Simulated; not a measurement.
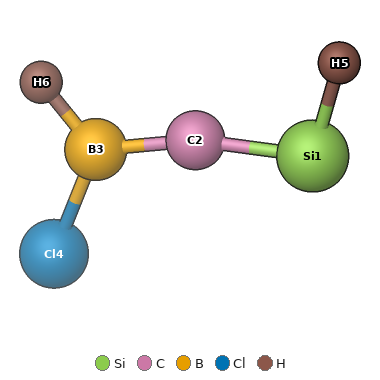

The system is CH₂BClSi (SMILES [SiH]#CBCl) with the probe Ag+; the picture shows it without the atoms that are moved over the map. The probe is moved over a plane parallel to the molecule's main plane, 2.30 Å above it. Coordinates scanned: (1) x of the probe's Ag atom; (2) y of the probe's Ag atom. Nothing is relaxed (molecule and probe rigid). The grid has 19 × 13 points. Points are written as (first, second). All energies are given in kJ/mol relative to molecule and probe far apart, each relaxed in its own basis (no counterpoise correction). Method: RKS PBE0-D4/def2-SVP.

Range: x of the probe's Ag atom from −4.59 to 4.59 Å; y of the probe's Ag atom from −3.06 to 3.06 Å.

**Predict the map.**

The lowest grid point is at (0.51 Å, 0.00 Å) [nearest 1 C at 2.33 Å], −185 kJ/mol from molecule and probe far apart, each relaxed in its own basis (no counterpoise correction). There is a further well near (−3.06 Å, −0.51 Å) [nearest 1 Cl at 2.52 Å] (55 kJ/mol above the lowest at that grid point). The highest grid point, (4.59 Å, 3.06 Å) [nearest 1 H at 3.57 Å], lies 175 kJ/mol above the lowest. On the interpolated surface the easiest way out of the lowest well to the well at about (−3.04 Å, −0.30 Å) passes a barrier of about 59 kJ/mol. Fitted over the points near the minimum, the curvatures are about 0.22 and 0.59 eV/Å² along the soft and the stiff direction.

| y of the probe's Ag atom ↓, x of the probe's Ag atom → | −4.59 | −3.57 | −2.55 | −1.53 | −0.51 | 0.51 | 1.53 | 2.55 | 3.57 | 4.59 |
| --- | --- | --- | --- | --- | --- | --- | --- | --- | --- | --- |
| 3.06 | −23 | −31 | −47 | −65 | −70 | −64 | −54 | −39 | −23 | −9 |
| 2.55 | −28 | −41 | −61 | −85 | −95 | −92 | −79 | −57 | −33 | −14 |
| 2.04 | −36 | −53 | −78 | −104 | −120 | −124 | −109 | −77 | −46 | −19 |
| 1.53 | −45 | −70 | −96 | −118 | −137 | −153 | −137 | −96 | −58 | −24 |
| 1.02 | −55 | −89 | −114 | −127 | −149 | −173 | −155 | −105 | −66 | −29 |
| 0.51 | −64 | −106 | −125 | −131 | −157 | −182 | −159 | −105 | −72 | −34 |
| 0.00 | −70 | −117 | −126 | −127 | −161 | −185 | −154 | −101 | −80 | −39 |
| −0.51 | −71 | −119 | −122 | −122 | −158 | −180 | −152 | −107 | −90 | −45 |
| −1.02 | −67 | −114 | −125 | −126 | −148 | −166 | −156 | −125 | −98 | −49 |
| −1.53 | −60 | −102 | −126 | −129 | −132 | −145 | −152 | −136 | −99 | −49 |
| −2.04 | −50 | −84 | −113 | −118 | −111 | −120 | −135 | −127 | −90 | −44 |
| −2.55 | −41 | −66 | −90 | −96 | −87 | −93 | −108 | −104 | −73 | −37 |
| −3.06 | −33 | −49 | −66 | −71 | −65 | −69 | −80 | −77 | −54 | −28 |

The table holds every second grid line.

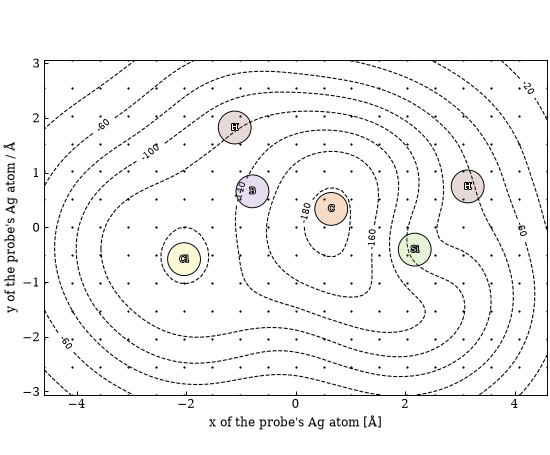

The picture shows contour lines labelled in kJ/mol, dots at the grid points, labelled circles for the molecule's atoms, projected on the plane. Between grid points the surface is interpolated.

Each point was launched as `dft run input.yaml --threads 1 --pin off --max-ram 2560MiB --backend cpu --events-out ev --progress --plain --runs-dir out`. The whole map (247 points run) took 51 min on 1 thread of Arm Neoverse N1 (shared host).
